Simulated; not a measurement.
**ZnO4: what a guessed cell relaxes into**

Aim: relax a trial structure of ZnO4 and see where it ends.

Computed with an electronic-structure code (DFT PBE, scalar-relativistic, plane waves, PAW, unless a step's input says otherwise).

### 1 The starting structure

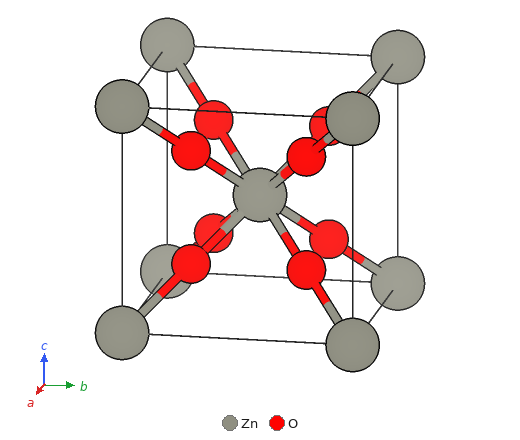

Start, viewed slightly off an axis; zinc grey, oxygen red. Atoms on the faces are drawn again on the opposite ones. The cell drawn here is the conventional one.

Structure file:

```cif
data_structure
_symmetry_space_group_name_H-M 'Im-3m'
_symmetry_Int_Tables_number 229
_cell_length_a 4.6051
_cell_length_b 4.6051
_cell_length_c 4.6051
_cell_angle_alpha 90.000
_cell_angle_beta 90.000
_cell_angle_gamma 90.000
_cell_volume 97.66
loop_
_atom_site_label
_atom_site_type_symbol
_atom_site_symmetry_multiplicity
_atom_site_Wyckoff_symbol
_atom_site_fract_x
_atom_site_fract_y
_atom_site_fract_z
_atom_site_occupancy
Zn1 Zn 2 a 0.00000 0.00000 0.00000 1
O1 O 8 c 0.25000 0.25000 0.25000 1
```

A structure generator made this guess: species swapped into a database cell of Hg4Pt (Im-3m, No. 229), with O on the Hg sites and Zn on the Pt sites. Lengths come from tabulated atomic sizes and are only a guess.

### 2 Probe: one point on a coarse mesh

Input file input.yaml:

```yaml
crystal:
  lattice:
    - [-2.30255589, 2.30255589, 2.30255589]
    - [2.30255589, -2.30255589, 2.30255589]
    - [2.30255589, 2.30255589, -2.30255589]
  atoms:
    - { symbol: Zn, position: [0.0, 0.0, 0.0] }
    - { symbol: O, position: [0.5, 0.5, 0.5] }
    - { symbol: O, position: [0.5, 0.0, 0.0] }
    - { symbol: O, position: [0.0, 0.0, 0.5] }
    - { symbol: O, position: [0.0, 0.5, 0.0] }
basis:
  ecutwfc: 420
kpoints:
  mp_grid: { grid: [6, 6, 6] }
hamiltonian:
  xc: pbe
scf:
  occupations: { method: gaussian, width: 0.1 }
  lower_state_search: "off"
output:
  forces: true
  stress: true
  eigenvalues: true
```

Launch:

```bash
$ dft run input.yaml --threads 1 --pin off --max-ram 2560MiB --backend cpu --events-out ev --progress --plain --runs-dir out
```

What it wrote, shortened:

```text
Warning: RAYON_NUM_THREADS=1 ignored (pool sized by the plan → 1); use --threads N
[...]
Pseudopotentials: kind: paw
Pseudopotential: Zn, paw, valence charge 12, recommended cutoff 420 eV (normal), Zn.paw
Pseudopotential: O, paw, valence charge 6, recommended cutoff 420 eV (normal), O.paw
Functional definition: PBE
[...]
Crystal: 5 atoms, lattice volume = 48.830 Å³
Basis set: ecut = 420 eV, 959 PW (Γ), exchange–correlation on 54×54×54 points (8 copies of the dense FFT grid, shifted against one another)
Bands: 23, of which v1, the nominal top of the filled ones, is band 18 counted from 1 (17 counted from 0)
Symmetry: 48 space group operations
Space group: Im-3m (ITA 229), of the structure as read, at distance tolerance 3.7e-5 Å
[...]
SCF converged after 7 iterations
Free energy (F): -5574.034918 eV
[...]
E sigma→0 (E₀):  -5574.020662 eV
Entropy (-TS):   -0.028514 eV (-5.703 meV/atom)
Fermi energy:    5.212441 eV
[...]
--- Forces (eV/Å), atoms counted from 1 ---
  atom   1  Zn     0.00000000    -0.00000000     0.00000000
  atom   2  O      0.00000000    -0.00000000    -0.00000000
  atom   3  O      0.00000000    -0.00000000    -0.00000000
  atom   4  O      0.00000000    -0.00000000    -0.00000000
  atom   5  O      0.00000000     0.00000000    -0.00000000
[...]
--- Stress (GPa, compression-positive) ---
        8.694744       0.000000       0.000000
        0.000000       8.694744      -0.000000
       -0.000000      -0.000000       8.694744
  P = ⅓ Tr σ = 8.6947 GPa (86.947 kbar)
--- Band table (eV; the first three rows and the last of 16) ---
[... band rows left out ...]
[...]
```

Wall time 2.6 s (1 thread of AMD EPYC (Zen 3), shared host); peak memory 0.32 GiB.

From the probe: pressure 8.7 GPa, largest force 0.00 eV/Å, gap on this mesh none (metal). A cheap, loose relaxation comes first.

### 3 Spin check on a coarse mesh

Input file input.yaml:

```yaml
crystal:
  lattice:
    - [-2.30255589, 2.30255589, 2.30255589]
    - [2.30255589, -2.30255589, 2.30255589]
    - [2.30255589, 2.30255589, -2.30255589]
  atoms:
    - { symbol: Zn, position: [0.0, 0.0, 0.0] }
    - { symbol: O, position: [0.5, 0.5, 0.5], spin: 1.0 }
    - { symbol: O, position: [0.5, 0.0, 0.0], spin: 1.0 }
    - { symbol: O, position: [0.0, 0.0, 0.5], spin: 1.0 }
    - { symbol: O, position: [0.0, 0.5, 0.0], spin: 1.0 }
basis:
  ecutwfc: 420
kpoints:
  mp_grid: { grid: [6, 6, 6] }
hamiltonian:
  xc: pbe
scf:
  occupations: { method: gaussian, width: 0.1 }
  lower_state_search: "off"
output:
  forces: true
  stress: true
  eigenvalues: true
  populations: true
magnetization:
  spin_polarized: true
```

Launch:

```bash
$ dft run input.yaml --threads 1 --pin off --max-ram 2560MiB --backend cpu --events-out ev --progress --plain --runs-dir out
```

What it wrote, shortened:

```text
[...]
SCF converged after 21 iterations
an eigenvalue changed by more than its tolerance at an iteration that met the thresholds in force, so the SCF went on 1 time: the last check found none over its tolerance
Magnetization: 4.3031 μB (20.1516 up, 15.8484 down)
Absolute magnetization: 4.3720 μB (∫|ρ↑−ρ↓|, with the PAW one-centre terms)
[...]
       -0.000000      16.518594      -0.000000
        0.000000      -0.000000      16.518594
  P = ⅓ Tr σ = 16.5186 GPa (165.186 kbar)
--- Band table (eV; the first three rows and the last of 32) ---
[... band rows left out ...]
[...]
--- Löwdin populations: 5 sites ---
  site symbol       q [e]    m [muB]
     0     Zn     10.2799     0.0796
     1      O      6.3994     1.0614
     2      O      6.3994     1.0614
     3      O      6.3994     1.0614
     4      O      6.3994     1.0614
  spilling = 0.003406 (of n_electrons = 36.000000)
```

Run time: 13 s. Hardware: 1 thread of AMD EPYC (Zen 3), shared host; peak memory 0.34 GiB.

By site:

```csv
atom,moment in the atom's sphere (μB),Löwdin electrons
Zn1,0.13,10.28
O2,0.97,6.40
O3,0.97,6.40
O4,0.97,6.40
O5,0.97,6.40
```

The same cell is solved with trial moments on O. The largest site moment that stays is 0.97 μB and the cell's total 4.30 μB. The workflow keeps spin only above 0.25 μB on a site, so spin is kept from here on.

[end of part 1 of 4]
